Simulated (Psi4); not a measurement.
Run report: SnF4 (charge −1), single-point calculation

The run: single-point calculation of SnF4, charge −1, multiplicity 2. Method and program: MP2/def2-SVPD, UHF, core potentials def2 (Psi4 1.11).

The geometry was optimised with mp2/def2-SVPD.

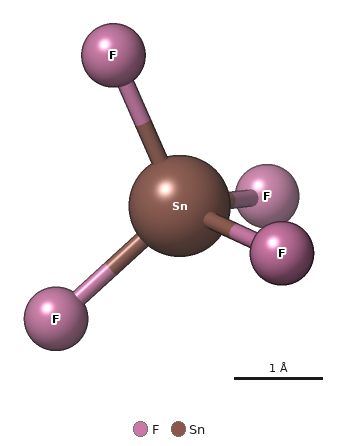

**Figure 1.** The structure as given in the input (ball-and-stick view, seen at a tilt). Sticks mark near contacts.

Input file (f4sn.inp):
```
memory 1600 mb

molecule {
  -1 2
  F
  Sn 1 1.913037
  F 2 1.91283 1 109.46248
  F 2 1.912664 3 109.50882 1 119.98548
  F 2 1.912681 4 109.46046 1 120.00607
  units angstrom
  symmetry c1
}

set {
  basis def2-SVPD
  reference uhf
  num_frozen_docc 8
}

energy('mp2')
print_variables()
```

Command:
```bash
psi4 -i f4sn.inp -o f4sn.out -n 1
```

Log:
```
Psi4 1.11 release

    SCF Algorithm Type (re)set to DF.

   => Loading Basis Set <=

    Name: DEF2-SVPD
    Role: ORBITAL
    Keyword: BASIS

    !!!  WARNING: ECP capability is in beta. Please check occupations closely.  !!!

         ---------------------------------------------------------
                                   SCF
                              UHF Reference
                        1 Threads,   1525 MiB Core
         ---------------------------------------------------------

  ==> Geometry <==

    Molecular point group: c1
    Full point group: C1

    Geometry (in Angstrom), charge = -1, multiplicity = 2:

       Center              X                  Y                   Z               Mass
    ------------   -----------------  -----------------  -----------------  -----------------
         F           -0.000007215251    -0.000017070036    -1.912971476466    18.998403162730
         SN          -0.000007215251    -0.000017070036     0.000065523534   119.902201630000
         F           -0.000007215251    -1.803547737283     0.637400397207    18.998403162730
         F           -1.561556555746     0.902438128033     0.636792976667    18.998403162730
         F            1.561616522941     0.901234411227     0.638364572256    18.998403162730

  Running in c1 symmetry.

  Rotational constants: A =      0.09097  B =      0.09095  C =      0.09091 [cm^-1]
  Rotational constants: A =   2727.13555  B =   2726.73226  C =   2725.35740 [MHz]
  Nuclear repulsion =  301.441589968306744

  Charge       = -1
  Multiplicity = 2
  Electrons    = 59
  Nalpha       = 30
  Nbeta        = 29

  ==> Algorithm <==

  SCF Algorithm Type is DF.
  DIIS enabled.
  MOM disabled.
  Fractional occupation disabled.
  Guess Type is SAD.
  Energy threshold   = 1.00e-08
  Density threshold  = 1.00e-08
  Integral threshold = 1.00e-12

  ==> Primary Basis <==

  Basis Set: DEF2-SVPD
    Blend: DEF2-SVPD
    Number of shells: 48
    Number of basis functions: 124
    Number of Cartesian functions: 135
    Spherical Harmonics?: true
    Max angular momentum: 2

  Core potential: DEF2-SVPD
    Number of shells: 4
    Number of ECP primitives: 18
    Number of ECP core electrons: 28
    Max angular momentum: 3

   => Loading Basis Set <=

    Name: (DEF2-SVPD AUX)
    Role: JKFIT
    Keyword: DF_BASIS_SCF

  ==> Integral Setup <==

  DFHelper Memory: AOs need 0.065 GiB; user supplied 1.118 GiB.
  SCF_SUBTYPE=INCORE selected. In-core MEM_DF algorithm will be used.
  Using in-core AOs.

  ==> MemDFJK: Density-Fitted J/K Matrices <==

    J tasked:                   Yes
    K tasked:                   Yes
    wK tasked:                   No
    Memory [MiB]:              1144
    Algorithm:                 Core
    Schwarz Cutoff:           1E-12
    Mask sparsity (%):       1.4828
    Fitting Condition:        1E-10

   => Auxiliary Basis Set <=

  Basis Set: (DEF2-SVPD AUX)
    Blend: DEF2-UNIVERSAL-JKFIT
    Number of shells: 146
    Number of basis functions: 526
    Number of Cartesian functions: 681
    Spherical Harmonics?: true
    Max angular momentum: 5

  Minimum eigenvalue in the overlap matrix is 8.9438389726E-04.
  Reciprocal condition number of the overlap matrix is 1.3736453963E-04.
    Using symmetric orthogonalization.

  ==> Pre-Iterations <==

  SCF Guess: Superposition of Atomic Densities via on-the-fly atomic UHF (no occupation information).

   -------------------------
    Irrep   Nso     Nmo
   -------------------------
     A        124     124
   -------------------------
    Total     124     124
   -------------------------

  ==> Iterations <==

                           Total Energy        Delta E     RMS |[F,P]|

   @DF-UHF iter SAD:  -608.15064691395878   -6.08151e+02   0.00000e+00
   @DF-UHF iter   1:  -610.71223014822920   -2.56158e+00   6.39428e-03 ADIIS/DIIS
   @DF-UHF iter   2:  -610.84153481272563   -1.29305e-01   4.42284e-03 ADIIS/DIIS
   @DF-UHF iter   3:  -610.93006290657513   -8.85281e-02   2.96224e-04 ADIIS/DIIS
   @DF-UHF iter   4:  -610.93091882284045   -8.55916e-04   1.17775e-04 ADIIS/DIIS
   @DF-UHF iter   5:  -610.93126444700749   -3.45624e-04   4.04301e-05 DIIS
   @DF-UHF iter   6:  -610.93132920282505   -6.47558e-05   1.22907e-05 DIIS
   @DF-UHF iter   7:  -610.93133389685227   -4.69403e-06   5.75838e-06 DIIS
   @DF-UHF iter   8:  -610.93133435049674   -4.53644e-07   1.43838e-06 DIIS
   @DF-UHF iter   9:  -610.93133439739984   -4.69031e-08   5.39160e-07 DIIS
   @DF-UHF iter  10:  -610.93133440434849   -6.94865e-09   1.74389e-07 DIIS
   @DF-UHF iter  11:  -610.93133440519034   -8.41851e-10   4.76902e-08 DIIS
   @DF-UHF iter  12:  -610.93133440527185   -8.15135e-11   1.90380e-08 DIIS
   @DF-UHF iter  13:  -610.93133440528879   -1.69393e-11   7.64764e-09 DIIS
  Energy and wave function converged.

  ==> Post-Iterations <==

   @Spin Contamination Metric:   6.711613973E-03
   @S^2 Expected:                7.500000000E-01
   @S^2 Observed:                7.567116140E-01
   @S   Expected:                5.000000000E-01
   @S   Observed:                5.000000000E-01

    Orbital Energies [Eh]
    ---------------------

    Alpha Occupied:

       1A    -26.077398     2A    -26.077387     3A    -26.077343
       4A    -26.077304     5A     -5.731570     6A     -3.919468
       7A     -3.919462     8A     -3.919461     9A     -1.353818
      10A     -1.353770    11A     -1.353695    12A     -1.346804
      13A     -1.187184    14A     -1.187177    15A     -1.170698
      16A     -1.170691    17A     -1.170671    18A     -0.575310
      19A     -0.488515    20A     -0.488497    21A     -0.488453
      22A     -0.441370    23A     -0.441350    24A     -0.438488
      25A     -0.438479    26A     -0.438463    27A     -0.431172
      28A     -0.431145    29A     -0.431128    30A     -0.057540

    Alpha Virtual:

      31A      0.240143    32A      0.273111    33A      0.273151
      34A      0.273167    35A      0.302580    36A      0.302595
      37A      0.302605    38A      0.325027    39A      0.325032
      40A      0.386403    41A      0.424798    42A      0.424927
      43A      0.424965    44A      0.467909    45A      0.467930
      46A      0.467968    47A      0.484250    48A      0.484256
      49A      0.484263    50A      0.571132    51A      0.571219
      52A      0.604096    53A      0.651615    54A      0.651696
      55A      0.651720    56A      0.707530    57A      0.707546
      58A      0.707601    59A      0.766584    60A      0.766641
      61A      0.776960    62A      0.887651    63A      0.887667
      64A      0.887709    65A      0.927007    66A      0.927159
      67A      0.927201    68A      0.984014    69A      0.984204
      70A      1.076762    71A      1.076794    72A      1.076825
      73A      1.151294    74A      1.151362    75A      1.151573
      76A      1.180212    77A      1.180257    78A      1.180411
      79A      1.206943    80A      1.287449    81A      1.287481
      82A      1.287492    83A      1.351832    84A      1.351835
      85A      1.860471    86A      1.860498    87A      1.860515
      88A      1.968060    89A      1.968126    90A      1.968248
      91A      2.193941    92A      2.194264    93A      2.293419
      94A      2.342660    95A      2.342679    96A      2.342725
      97A      2.389882    98A      2.511540    99A      2.512043
     100A      2.512200   101A      3.892246   102A      3.892325
     103A      3.911804   104A      3.911813   105A      3.911825
     106A      3.920480   107A      3.920541   108A      3.920562
     109A      3.941415   110A      3.941490   111A      3.947038
     112A      3.963845   113A      3.963882   114A      3.963902
     115A      4.021444   116A      4.021480   117A      4.021571
     118A      4.052229   119A      4.052244   120A      4.052283
     121A     16.730059   122A     16.731499   123A     16.731904
     124A     53.221682

    Beta Occupied:

       1A    -26.069748     2A    -26.069735     3A    -26.069687
       4A    -26.069648     5A     -5.722734     6A     -3.915888
       7A     -3.915887     8A     -3.915884     9A     -1.333396
      10A     -1.333341    11A     -1.333267    12A     -1.324548
      13A     -1.181554    14A     -1.181549    15A     -1.164030
      16A     -1.164023    17A     -1.164004    18A     -0.537694
      19A     -0.462409    20A     -0.462401    21A     -0.462376
      22A     -0.436720    23A     -0.436702    24A     -0.426910
      25A     -0.426882    26A     -0.426863    27A     -0.414234
      28A     -0.414217    29A     -0.414180

    Beta Virtual:

      30A      0.194199    31A      0.289269    32A      0.289280
      33A      0.289292    34A      0.303141    35A      0.312194
      36A      0.312216    37A      0.312222    38A      0.328889
      39A      0.328900    40A      0.390477    41A      0.451321
      42A      0.451437    43A      0.451470    44A      0.475144
      45A      0.475165    46A      0.475186    47A      0.487312
      48A      0.487318    49A      0.487325    50A      0.574646
      51A      0.574735    52A      0.623419    53A      0.668150
      54A      0.668228    55A      0.668251    56A      0.713646
      57A      0.713659    58A      0.713708    59A      0.775104
      60A      0.775145    61A      0.782463    62A      0.895120
      63A      0.895137    64A      0.895183    65A      0.929420
      66A      0.929571    67A      0.929612    68A      0.985961
      69A      0.986150    70A      1.090339    71A      1.090397
      72A      1.090428    73A      1.152571    74A      1.152637
      75A      1.152847    76A      1.187147    77A      1.187194
      78A      1.187353    79A      1.215169    80A      1.295927
      81A      1.295962    82A      1.295970    83A      1.358629
      84A      1.358634    85A      1.864329    86A      1.864356
      87A      1.864374    88A      1.972860    89A      1.972925
      90A      1.973045    91A      2.198114    92A      2.198437
      93A      2.295975    94A      2.345852    95A      2.345872
      96A      2.345920    97A      2.419274    98A      2.535624
      99A      2.536121   100A      2.536279   101A      3.900760
     102A      3.900841   103A      3.919354   104A      3.919361
     105A      3.919375   106A      3.924187   107A      3.924245
     108A      3.924266   109A      3.945809   110A      3.945881
     111A      3.960917   112A      3.970861   113A      3.970894
     114A      3.970915   115A      4.030436   116A      4.030471
     117A      4.030559   118A      4.063885   119A      4.063898
     120A      4.063935   121A     16.736720   122A     16.738155
     123A     16.738558   124A     53.225956

    Final Occupation by Irrep:
              A
    DOCC [    29 ]
    SOCC [     1 ]
    NA   [    30 ]
    NB   [    29 ]

  @DF-UHF Final Energy:  -610.93133440528879

   => Energetics <=

    Nuclear Repulsion Energy =            301.4415899683067437
    One-Electron Energy =               -1547.8115177151337321
    Two-Electron Energy =                 635.4385933415381942
    Total Energy =                       -610.9313344052887942

  UHF NO Occupations:
  HONO-2 :   28  A 1.9990185
  HONO-1 :   29  A 1.9990177
  HONO-0 :   30  A 1.0000000
  LUNO+0 :   31  A 0.0009823
  LUNO+1 :   32  A 0.0009815
  LUNO+2 :   33  A 0.0009807
  LUNO+3 :   34  A 0.0001417

Computation Completed

Properties will be evaluated at   0.000000,   0.000000,   0.000000 [a0]

Properties computed using the SCF density matrix

 Multipole Moments:

 ------------------------------------------------------------------------------------
     Multipole            Electronic (a.u.)      Nuclear  (a.u.)        Total (a.u.)
 ------------------------------------------------------------------------------------

 L = 1.  Multiply by 2.5417464519 to convert [e a0] to [Debye]
 Dipole X            :         -0.0005121            0.0004745           -0.0000376
 Dipole Y            :         -0.0005777            0.0011226            0.0005449
 Dipole Z            :          0.0053079           -0.0043091            0.0009989
 Magnitude           :                                                    0.0011384

 ------------------------------------------------------------------------------------

	total time  =          6 seconds =       0.10 minutes

  //>>>>>>>>>>>>>>>>>>>>>>>>>>>>>>>>>>>//
  //               DFMP2               //
  //<<<<<<<<<<<<<<<<<<<<<<<<<<<<<<<<<<<//

   => Loading Basis Set <=

    Name: (DEF2-SVPD AUX)
    Role: RIFIT
    Keyword: DF_BASIS_MP2

	 --------------------------------------------------------
	                          DF-MP2
	      2nd-Order Density-Fitted Moller-Plesset Theory
	              UMP2 Wavefunction,   1 Threads

	 --------------------------------------------------------

	 --------------------------------------------------------
	                 NBF =   124, NAUX =   386
	 --------------------------------------------------------
	   CLASS    FOCC     OCC    AOCC    AVIR     VIR    FVIR
	   ALPHA       8      30      22      94      94       0
	    BETA       8      29      21      95      95       0
	 --------------------------------------------------------

	-----------------------------------------------------------
	 ==================> DF-MP2 Energies <====================
	-----------------------------------------------------------
	 Reference Energy          =    -610.9313344052887942 [Eh]
	 Singles Energy            =      -0.0000000000000000 [Eh]
	 Same-Spin Energy          =      -0.2698970541267156 [Eh]
	 Opposite-Spin Energy      =      -0.6663963831922459 [Eh]
	 Correlation Energy        =      -0.9362934373189615 [Eh]
	 Total Energy              =    -611.8676278426077033 [Eh]
	-----------------------------------------------------------
	 ================> DF-SCS-MP2 Energies <==================
	-----------------------------------------------------------
	 SCS Same-Spin Scale       =       0.3333333333333333 [-]
	 SCS Opposite-Spin Scale   =       1.2000000000000000 [-]
	 SCS Same-Spin Energy      =      -0.0899656847089052 [Eh]
	 SCS Opposite-Spin Energy  =      -0.7996756598306951 [Eh]
	 SCS Correlation Energy    =      -0.8896413445396003 [Eh]
	 SCS Total Energy          =    -611.8209757498284489 [Eh]
	-----------------------------------------------------------

	total time  =          2 seconds =       0.03 minutes

  Variable Map:
  ----------------------------------------------------------------------------
  "CURRENT CORRELATION ENERGY"           =>      -0.936293437319
  "CURRENT ENERGY"                       =>    -611.867627842608
  "CURRENT REFERENCE ENERGY"             =>    -610.931334405289
  "CUSTOM SCS-MP2 CORRELATION ENERGY"    =>      -0.889641344540
  "CUSTOM SCS-MP2 TOTAL ENERGY"          =>    -611.820975749828
  "DD SOLVATION ENERGY"                  =>       0.000000000000
  "HF KINETIC ENERGY"                    =>     480.301691052426
  "HF POTENTIAL ENERGY"                  =>   -1091.233025457715
  "HF TOTAL ENERGY"                      =>    -610.931334405289
  "HF VIRIAL RATIO"                      =>       2.271974148304
  "MP2 CORRELATION ENERGY"               =>      -0.936293437319
  "MP2 DOUBLES ENERGY"                   =>      -0.936293437319
  "MP2 OPPOSITE-SPIN CORRELATION ENERGY" =>      -0.666396383192
  "MP2 SAME-SPIN CORRELATION ENERGY"     =>      -0.269897054127
  "MP2 SINGLES ENERGY"                   =>      -0.000000000000
  "MP2 TOTAL ENERGY"                     =>    -611.867627842608
  "NUCLEAR REPULSION ENERGY"             =>     301.441589968307
  "ONE-ELECTRON ENERGY"                  =>   -1547.811517715134
  "PCM POLARIZATION ENERGY"              =>       0.000000000000
  "PE ENERGY"                            =>       0.000000000000
  "SCF ITERATION ENERGY"                 =>    -610.931334405289
  "SCF ITERATIONS"                       =>      13.000000000000
  "SCF TOTAL ENERGY"                     =>    -610.931334405289
  "SCS-MP2 CORRELATION ENERGY"           =>      -0.889641344540
  "SCS-MP2 TOTAL ENERGY"                 =>    -611.820975749828
  "TWO-ELECTRON ENERGY"                  =>     635.438593341538

  Array Variable Map:
  ----------------------------------------------------------------------------
  "CURRENT DIPOLE"                       =>      -0.000037570447 ... 0.000998880052 1 by 3
  "SCF DIPOLE"                           =>      -0.000037570447 ... 0.000998880052 1 by 3
  "SCF TOTAL ENERGIES"                   =>    -608.150646913959 ... -610.931334405289 1 by 14

    Psi4 run time: 0:00:07.80
```

Results in brief:

| quantity | value |
| --- | --- |
| outcome | converged |
| total energy | −611.867628 hartree |
| SCF energy | −610.931334 hartree |
| MP2 energy | −611.867628 hartree |
| correlation energy | −0.936293 hartree |
| basis functions | 124 |
| ⟨S²⟩ | 0.757 |
| hardware | 1 thread of AMD EPYC (Zen 3), 176 GiB of memory available, shared host |
| wall time | 10 s |
| peak memory | 0.26 GiB |
